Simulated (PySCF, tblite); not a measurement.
# BeH4NO+, ions with solvent: NMR shifts, interaction energy, infrared bands, spin-spin couplings and core binding energies, part 3 of 4

tblite 0.8.0 and PySCF 2.14.0. Atoms count from 0, parts from 1.

## Step 7: Counterpoise and decomposition: MP2/aug-cc-pVTZ

Job settings and geometry (Å):

```
{"job": {"kind": "inter", "xc": "MP2", "basis": "aug-cc-pVTZ"}, "charge": 1, "multiplicity": 1, "parts": [{"atoms": "0-0", "charge": 2, "multiplicity": 1}, {"atoms": "1-2", "charge": -1, "multiplicity": 1}, {"atoms": "3-6", "charge": 0, "multiplicity": 1}]}
Be     1.103366    -0.604262     0.714725
O      1.759824     0.455707     0.182126
H      2.195162     1.213465    -0.195098
N      0.313174    -1.895472     1.362937
H      0.404524    -1.957588     2.384236
H     -0.697766    -1.880942     1.179561
H      0.643004    -2.799387     1.003471
```

Level: MP2/aug-cc-pVTZ interaction energy, counterpoise and uncorrected, gas phase.

What it wrote:

```text
part 1, own basis, geometry of the cluster
final grid: 11032 points
cycle   1  E = -13.6111127983  dE =  9.599e-01  |g| = 2.215e-02  |ddm| = 2.424e+00
cycle   2  E = -13.6111590404  dE = -4.624e-05  |g| = 1.887e-03  |ddm| = 2.655e-02
cycle   3  E = -13.6111594026  dE = -3.622e-07  |g| = 3.277e-05  |ddm| = 1.452e-03
cycle   4  E = -13.6111594027  dE = -1.114e-10  |g| = 3.243e-07  |ddm| = 4.931e-05
converged SCF energy = -13.6111594027

part 2, own basis, geometry of the cluster
final grid: 16584 points
cycle   1  E = -75.2787744747  dE = -2.077e-01  |g| = 7.755e-01  |ddm| = 2.047e+00
cycle   2  E = -75.2979914859  dE = -1.922e-02  |g| = 7.910e-01  |ddm| = 1.444e+00
cycle   3  E = -75.4123757173  dE = -1.144e-01  |g| = 1.989e-02  |ddm| = 7.035e-01
cycle   4  E = -75.4124755218  dE = -9.980e-05  |g| = 8.520e-03  |ddm| = 2.964e-02
cycle   5  E = -75.4124912616  dE = -1.574e-05  |g| = 1.389e-03  |ddm| = 1.142e-02
cycle   6  E = -75.4124921455  dE = -8.838e-07  |g| = 2.628e-04  |ddm| = 3.169e-03
cycle   7  E = -75.4124921943  dE = -4.887e-08  |g| = 3.036e-05  |ddm| = 1.024e-03
cycle   8  E = -75.4124921952  dE = -8.072e-10  |g| = 4.661e-06  |ddm| = 1.623e-04
converged SCF energy = -75.4124921952

part 3, own basis, geometry of the cluster
final grid: 27112 points
cycle   1  E = -56.2053131390  dE = -1.917e-01  |g| = 2.307e-01  |ddm| = 3.124e+00
cycle   2  E = -56.2173895283  dE = -1.208e-02  |g| = 7.658e-02  |ddm| = 4.174e-01
cycle   3  E = -56.2185345924  dE = -1.145e-03  |g| = 2.458e-02  |ddm| = 1.212e-01
cycle   4  E = -56.2186937614  dE = -1.592e-04  |g| = 5.607e-03  |ddm| = 3.479e-02
cycle   5  E = -56.2187099449  dE = -1.618e-05  |g| = 1.219e-03  |ddm| = 1.031e-02
cycle   6  E = -56.2187114204  dE = -1.475e-06  |g| = 3.236e-04  |ddm| = 3.290e-03
cycle   7  E = -56.2187115327  dE = -1.123e-07  |g| = 5.346e-05  |ddm| = 1.219e-03
cycle   8  E = -56.2187115350  dE = -2.330e-09  |g| = 4.961e-06  |ddm| = 1.671e-04
cycle   9  E = -56.2187115351  dE = -1.673e-11  |g| = 5.936e-07  |ddm| = 2.467e-05
converged SCF energy = -56.2187115351

part 1, own basis, relaxed alone: E = -13.6111594027 (as before)

part 2, own basis, relaxed alone
final grid: 16584 points
cycle   1  E = -75.2776685186  dE = -2.185e-01  |g| = 7.763e-01  |ddm| = 2.026e+00
cycle   2  E = -75.2952998055  dE = -1.763e-02  |g| = 7.973e-01  |ddm| = 1.445e+00
cycle   3  E = -75.4120216673  dE = -1.167e-01  |g| = 2.013e-02  |ddm| = 7.071e-01
cycle   4  E = -75.4121233464  dE = -1.017e-04  |g| = 8.533e-03  |ddm| = 3.021e-02
cycle   5  E = -75.4121392614  dE = -1.592e-05  |g| = 1.376e-03  |ddm| = 1.151e-02
cycle   6  E = -75.4121401512  dE = -8.898e-07  |g| = 3.127e-04  |ddm| = 3.154e-03
cycle   7  E = -75.4121402093  dE = -5.804e-08  |g| = 4.740e-05  |ddm| = 1.052e-03
cycle   8  E = -75.4121402113  dE = -2.035e-09  |g| = 1.452e-05  |ddm| = 1.903e-04
cycle   9  E = -75.4121402115  dE = -2.187e-10  |g| = 3.327e-06  |ddm| = 5.409e-05
converged SCF energy = -75.4121402115

part 3, own basis, relaxed alone
final grid: 27112 points
cycle   1  E = -56.2068315956  dE = -1.647e-01  |g| = 2.306e-01  |ddm| = 3.160e+00
cycle   2  E = -56.2187283241  dE = -1.190e-02  |g| = 7.792e-02  |ddm| = 4.274e-01
cycle   3  E = -56.2199043218  dE = -1.176e-03  |g| = 2.437e-02  |ddm| = 1.235e-01
cycle   4  E = -56.2200605610  dE = -1.562e-04  |g| = 5.327e-03  |ddm| = 3.467e-02
cycle   5  E = -56.2200747402  dE = -1.418e-05  |g| = 1.121e-03  |ddm| = 9.638e-03
cycle   6  E = -56.2200759553  dE = -1.215e-06  |g| = 2.976e-04  |ddm| = 2.920e-03
cycle   7  E = -56.2200760517  dE = -9.649e-08  |g| = 5.268e-05  |ddm| = 1.101e-03
cycle   8  E = -56.2200760542  dE = -2.414e-09  |g| = 5.049e-06  |ddm| = 1.673e-04
cycle   9  E = -56.2200760542  dE = -1.741e-11  |g| = 6.410e-07  |ddm| = 2.473e-05
converged SCF energy = -56.2200760542

cluster
final grid: 5696 points
cycle   1  E = -146.1989678998  dE = -2.997e-01  |g| = 3.183e-01  |ddm| = 4.343e+00
cycle   2  E = -146.2131623921  dE = -1.419e-02  |g| = 1.453e-01  |ddm| = 7.524e-01
cycle   3  E = -146.2164806707  dE = -3.318e-03  |g| = 3.121e-02  |ddm| = 2.185e-01
cycle   4  E = -146.2166607567  dE = -1.801e-04  |g| = 5.952e-03  |ddm| = 5.092e-02
cycle   5  E = -146.2166740688  dE = -1.331e-05  |g| = 1.789e-03  |ddm| = 1.858e-02
cycle   6  E = -146.2166748791  dE = -8.104e-07  |g| = 4.285e-04  |ddm| = 3.293e-03
cycle   7  E = -146.2166749640  dE = -8.490e-08  |g| = 6.876e-05  |ddm| = 1.434e-03
cycle   8  E = -146.2166749663  dE = -2.292e-09  |g| = 9.010e-06  |ddm| = 2.429e-04
cycle   9  E = -146.2166749664  dE = -4.280e-11  |g| = 1.529e-06  |ddm| = 3.382e-05
converged SCF energy = -146.2166749664

part 1 in the basis of the cluster
final grid: 5696 points
cycle   1  E = -13.6111666162  dE = -7.229e-06  |g| = 5.610e-04  |ddm| = 7.137e-02
cycle   2  E = -13.6111666344  dE = -1.818e-08  |g| = 3.825e-05  |ddm| = 2.503e-03
cycle   3  E = -13.6111666345  dE = -1.054e-10  |g| = 1.398e-06  |ddm| = 1.585e-04
converged SCF energy = -13.6111666345

part 2 in the basis of the cluster
final grid: 5696 points
cycle   1  E = -75.4126772609  dE = -1.662e-04  |g| = 3.048e-03  |ddm| = 8.530e-01
cycle   2  E = -75.4126860712  dE = -8.810e-06  |g| = 7.838e-04  |ddm| = 1.236e-01
cycle   3  E = -75.4126873393  dE = -1.268e-06  |g| = 4.703e-04  |ddm| = 2.353e-02
cycle   4  E = -75.4126874499  dE = -1.106e-07  |g| = 1.239e-04  |ddm| = 1.927e-03
cycle   5  E = -75.4126874854  dE = -3.552e-08  |g| = 3.385e-05  |ddm| = 2.176e-03
cycle   6  E = -75.4126874866  dE = -1.141e-09  |g| = 6.555e-06  |ddm| = 3.950e-04
cycle   7  E = -75.4126874866  dE = -4.576e-11  |g| = 7.614e-07  |ddm| = 8.506e-05
converged SCF energy = -75.4126874866

part 3 in the basis of the cluster
final grid: 5696 points
cycle   1  E = -56.2187869596  dE = -7.589e-05  |g| = 1.774e-03  |ddm| = 8.253e-01
cycle   2  E = -56.2187879537  dE = -9.941e-07  |g| = 2.239e-04  |ddm| = 1.261e-01
cycle   3  E = -56.2187879820  dE = -2.832e-08  |g| = 2.508e-05  |ddm| = 2.413e-02
cycle   4  E = -56.2187879825  dE = -4.841e-10  |g| = 8.534e-06  |ddm| = 2.116e-03
converged SCF energy = -56.2187879825

Interaction energy (kcal/mol)
  counterpoise     -598.155
  uncorrected      -599.977
  dispersion part     0.000
  deformation         0.435
  binding          -597.720

Decomposition of the uncorrected value (kcal/mol)
  electrostatic    -531.201
  Pauli             119.017
  orbital          -199.194
  dispersion          0.000
  correlation        11.402

Charge of each part in the cluster: 1.926 -0.932 0.007
```

It took 7.8 s on 1 thread of Arm Neoverse N1, shared host; peak memory 0.41 GiB.

In short: -598.2 kcal/mol with counterpoise, basis-set superposition error 1.82.

## Step 8: Infrared spectrum: PBE0-D3(BJ)/def2-SVPD

Job settings and geometry (Å):

```
{"job": {"kind": "irdft", "xc": "PBE0", "basis": "def2-SVPD", "disp": "d3bj", "grid": 2}, "charge": 1, "multiplicity": 1, "parts": [{"atoms": "0-0", "charge": 2, "multiplicity": 1}, {"atoms": "1-2", "charge": -1, "multiplicity": 1}, {"atoms": "3-6", "charge": 0, "multiplicity": 1}]}
Be     1.103366    -0.604262     0.714725
O      1.759824     0.455707     0.182126
H      2.195162     1.213465    -0.195098
N      0.313174    -1.895472     1.362937
H      0.404524    -1.957588     2.384236
H     -0.697766    -1.880942     1.179561
H      0.643004    -2.799387     1.003471
```

With the program's defaults for keys left out, this is: PBE0-D3(BJ)/def2-SVPD harmonic vibrations by differences of gradients, gas phase.

What it wrote:

```text
coarse grid: 5696 points
cycle   1  E = -146.5843809357  dE =  4.581e-01  |g| = 7.368e-01  |ddm| = 7.900e+00
cycle   2  E = -146.2987413255  dE =  2.856e-01  |g| = 1.390e+00  |ddm| = 1.575e+00
cycle   3  E = -146.6919380404  dE = -3.932e-01  |g| = 8.615e-02  |ddm| = 1.112e+00
cycle   4  E = -146.6935409631  dE = -1.603e-03  |g| = 3.377e-02  |ddm| = 3.116e-01
cycle   5  E = -146.6937567147  dE = -2.158e-04  |g| = 1.046e-02  |ddm| = 7.467e-02
cycle   6  E = -146.6937795579  dE = -2.284e-05  |g| = 6.966e-04  |ddm| = 2.844e-02
cycle   7  E = -146.6937796609  dE = -1.030e-07  |g| = 4.894e-05  |ddm| = 2.749e-03
final grid: 54720 points
cycle   8  E = -146.7066663096  dE = -3.734e-05  |g| = 8.420e-03  |ddm| = 6.169e-02
cycle   9  E = -146.7066508492  dE =  1.546e-05  |g| = 1.228e-02  |ddm| = 2.005e-02
cycle  10  E = -146.7066802622  dE = -2.941e-05  |g| = 1.179e-03  |ddm| = 1.100e-02
cycle  11  E = -146.7066805221  dE = -2.600e-07  |g| = 2.518e-04  |ddm| = 1.557e-03
cycle  12  E = -146.7066805339  dE = -1.180e-08  |g| = 2.787e-05  |ddm| = 2.791e-04
cycle  13  E = -146.7066805341  dE = -1.624e-10  |g| = 3.002e-06  |ddm| = 7.639e-05
converged SCF energy = -146.7066805341

mode    cm-1     km/mol
  1     249.0      3.89
  2     249.6      4.51
  3     354.8    160.34
  4     356.0    161.29
  5     598.7      1.41
  6     786.2     98.01
  7     787.4     98.43
  8    1407.0    129.45
  9    1585.9    368.56
 10    1603.2     35.64
 11    1603.3     35.69
 12    3431.9     84.35
 13    3514.6    133.11
 14    3517.3    133.62
 15    4085.5    444.41
```

It took 2.4 min on 1 thread of Arm Neoverse N1, shared host; peak memory 0.46 GiB.

The strongest bands and the atoms that carry them:

```tsv
cm⁻¹	km/mol	atoms
355	160.3	H2 82 %, O1 14 %
356	161.3	H2 81 %, O1 15 %
1586	368.6	Be0 73 %, O1 21 %
3515	133.1	H5 59 %, H4 22 %, H6 11 %
3517	133.6	H6 52 %, H4 40 %
4086	444.4	H2 93 %
```

Strongest bands of the parts alone (cm⁻¹, km/mol): part 2: 3843 (60); part 3: 988 (152), 1626 (16), 1627 (16).

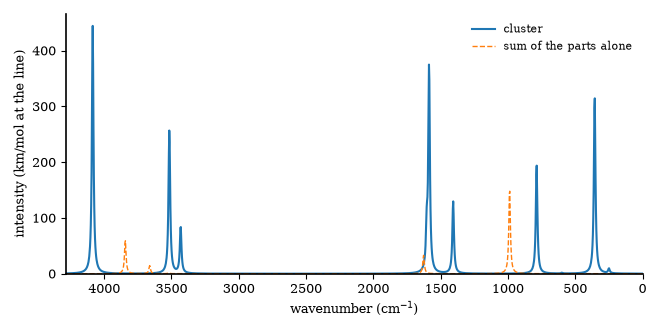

Infrared spectrum, unscaled, lines 14 cm⁻¹ wide, with the parts alone dashed.

On forming the cluster at 298.15 K and 1 atm (harmonic, kcal/mol): zero-point energy +7.44, all enthalpy terms beyond the electronic energy +5.13, −TΔS +16.86.

## Step 9: Spin-spin couplings: B3LYP/pcJ-1

Job settings and geometry (Å):

```
{"job": {"kind": "j", "xc": "B3LYP", "basis": "pcJ-1"}, "charge": 1, "multiplicity": 1, "parts": [{"atoms": "0-0", "charge": 2, "multiplicity": 1}, {"atoms": "1-2", "charge": -1, "multiplicity": 1}, {"atoms": "3-6", "charge": 0, "multiplicity": 1}]}
Be     1.103366    -0.604262     0.714725
O      1.759824     0.455707     0.182126
H      2.195162     1.213465    -0.195098
N      0.313174    -1.895472     1.362937
H      0.404524    -1.957588     2.384236
H     -0.697766    -1.880942     1.179561
H      0.643004    -2.799387     1.003471
```

With the program's defaults for keys left out, this is: B3LYP/pcJ-1 indirect spin-spin coupling, non-relativistic, gas phase.

What it wrote:

```text
coarse grid: 5696 points
cycle   1  E = -146.8428482974  dE =  4.831e-01  |g| = 8.621e-01  |ddm| = 1.972e+00
cycle   2  E = -146.4245459100  dE =  4.183e-01  |g| = 1.694e+00  |ddm| = 1.167e+00
cycle   3  E = -146.9717759184  dE = -5.472e-01  |g| = 1.301e-01  |ddm| = 8.440e-01
cycle   4  E = -146.9753035542  dE = -3.528e-03  |g| = 5.713e-02  |ddm| = 1.110e-01
cycle   5  E = -146.9758576194  dE = -5.541e-04  |g| = 1.713e-02  |ddm| = 3.033e-02
cycle   6  E = -146.9759146060  dE = -5.699e-05  |g| = 1.698e-03  |ddm| = 8.879e-03
cycle   7  E = -146.9759151579  dE = -5.519e-07  |g| = 8.048e-05  |ddm| = 8.168e-04
final grid: 54720 points
cycle   8  E = -146.9912260386  dE = -9.713e-05  |g| = 6.220e-03  |ddm| = 1.426e-02
cycle   9  E = -146.9912203127  dE =  5.726e-06  |g| = 8.250e-03  |ddm| = 6.303e-03
cycle  10  E = -146.9912329505  dE = -1.264e-05  |g| = 6.647e-04  |ddm| = 3.682e-03
cycle  11  E = -146.9912329684  dE = -1.784e-08  |g| = 5.807e-04  |ddm| = 5.013e-04
cycle  12  E = -146.9912330250  dE = -5.667e-08  |g| = 4.446e-05  |ddm| = 2.559e-04
cycle  13  E = -146.9912330254  dE = -3.126e-10  |g| = 4.182e-06  |ddm| = 2.146e-05
converged SCF energy = -146.9912330254

Indirect spin-spin couplings (Hz)
  i      j    bonds     total        FC       PSO       DSO        SD
  1 O    2 H    1   -157.751  -147.583    -8.944    -0.192    -1.033
  1 O    3 N    2      0.059     0.034     0.002    -0.011     0.034
  1 O    4 H    3     -0.461    -0.357    -0.321     0.165     0.052
  1 O    5 H    3     -0.479    -0.374    -0.322     0.165     0.051
  1 O    6 H    3     -0.454    -0.350    -0.321     0.165     0.052
  2 H    3 N    3     -0.130    -0.123    -0.218     0.221    -0.010
  2 H    4 H    4     -0.346    -0.165     1.786    -1.986     0.019
  2 H    5 H    4     -0.340    -0.159     1.769    -1.969     0.019
  2 H    6 H    4     -0.347    -0.167     1.793    -1.993     0.019
  3 N    4 H    1    -71.314   -68.903    -2.270    -0.112    -0.029
  3 N    5 H    1    -71.026   -68.611    -2.276    -0.112    -0.026
  3 N    6 H    1    -71.424   -69.016    -2.267    -0.112    -0.029
  4 H    5 H    2    -15.610   -16.180     4.683    -4.693     0.579
  4 H    6 H    2    -15.606   -16.174     4.689    -4.699     0.579
  5 H    6 H    2    -15.608   -16.177     4.685    -4.695     0.579

== part 2 alone, relaxed ==
coarse grid: 1712 points
cycle   1  E = -75.5196807064  dE =  8.145e-02  |g| = 1.086e+00  |ddm| = 8.254e-01
cycle   2  E = -75.2501805732  dE =  2.695e-01  |g| = 1.613e+00  |ddm| = 1.715e+00
cycle   3  E = -75.7319640472  dE = -4.818e-01  |g| = 2.315e-02  |ddm| = 1.166e+00
cycle   4  E = -75.7320821212  dE = -1.181e-04  |g| = 5.558e-03  |ddm| = 1.808e-02
cycle   5  E = -75.7320866004  dE = -4.479e-06  |g| = 1.101e-03  |ddm| = 3.149e-03
final grid: 16584 points
cycle   6  E = -75.7489913046  dE = -3.894e-05  |g| = 2.358e-03  |ddm| = 3.642e-03
cycle   7  E = -75.7489909409  dE =  3.637e-07  |g| = 2.260e-03  |ddm| = 1.932e-03
cycle   8  E = -75.7489916563  dE = -7.154e-07  |g| = 6.439e-04  |ddm| = 1.502e-03
cycle   9  E = -75.7489917242  dE = -6.792e-08  |g| = 1.895e-05  |ddm| = 3.405e-04
cycle  10  E = -75.7489917243  dE = -4.839e-11  |g| = 3.759e-06  |ddm| = 1.191e-05
converged SCF energy = -75.7489917243

Indirect spin-spin couplings (Hz)
  i      j    bonds     total        FC       PSO       DSO        SD
  0 O    1 H    1    -57.108   -16.723   -35.440    -0.213    -4.732

== part 3 alone, relaxed ==
coarse grid: 2928 points
cycle   1  E = -56.5232550130  dE = -8.513e-02  |g| = 4.106e-01  |ddm| = 1.172e+00
cycle   2  E = -56.4944099454  dE =  2.885e-02  |g| = 5.613e-01  |ddm| = 5.523e-01
cycle   3  E = -56.5590830472  dE = -6.467e-02  |g| = 1.980e-02  |ddm| = 3.136e-01
cycle   4  E = -56.5591479716  dE = -6.492e-05  |g| = 3.579e-03  |ddm| = 1.460e-02
cycle   5  E = -56.5591501168  dE = -2.145e-06  |g| = 1.774e-04  |ddm| = 1.954e-03
final grid: 27112 points
cycle   6  E = -56.5632981283  dE = -1.142e-05  |g| = 4.412e-03  |ddm| = 5.270e-03
cycle   7  E = -56.5632944470  dE =  3.681e-06  |g| = 6.265e-03  |ddm| = 5.493e-03
cycle   8  E = -56.5633020368  dE = -7.590e-06  |g| = 7.629e-05  |ddm| = 3.154e-03
cycle   9  E = -56.5633020377  dE = -9.927e-10  |g| = 9.379e-06  |ddm| = 3.925e-05
converged SCF energy = -56.5633020377

Indirect spin-spin couplings (Hz)
  i      j    bonds     total        FC       PSO       DSO        SD
  0 N    1 H    1    -61.863   -58.404    -3.159    -0.075    -0.225
  0 N    2 H    1    -61.863   -58.405    -3.159    -0.075    -0.225
  0 N    3 H    1    -61.864   -58.405    -3.159    -0.075    -0.225
  1 H    2 H    2     -9.979   -10.928     5.703    -5.228     0.474
  1 H    3 H    2     -9.979   -10.928     5.703    -5.228     0.474
  2 H    3 H    2     -9.979   -10.928     5.703    -5.228     0.474
```

It took 9 s on 1 thread of Arm Neoverse N1, shared host; peak memory 0.46 GiB.

Couplings of 1 Hz or more over one to four bonds, nine at most for each number, with means over like pairs (isotopes 1H, 15N, 17O):

```tsv
pair	bonds	J (Hz)	Fermi contact (Hz)
O1–H2	1	-157.8	-147.6
N3–H4	1	-71.3	-68.8
H4–H5	2	-15.6	-16.2
```

The response was solved for the nuclei of H, N, O alone, so couplings that need other nuclei can be missing.

Quadrupole couplings from the field gradients of the same density:

```tsv
atom	isotope	eQq/h (MHz)	η
O1	17O	-7.913	0.00
N3	14N	-2.152	0.00
```

Against the parts alone, each relaxed by itself:

```tsv
pair	alone (Hz)	in the cluster	change (Hz)
O1–H2	-57.1	-157.8	-100.6
N3–H6	-61.9	-71.4	-9.6
N3–H4	-61.9	-71.3	-9.5
N3–H5	-61.9	-71.0	-9.2
H4–H5	-10.0	-15.6	-5.6
H5–H6	-10.0	-15.6	-5.6
```

[end of part 3 of 4]
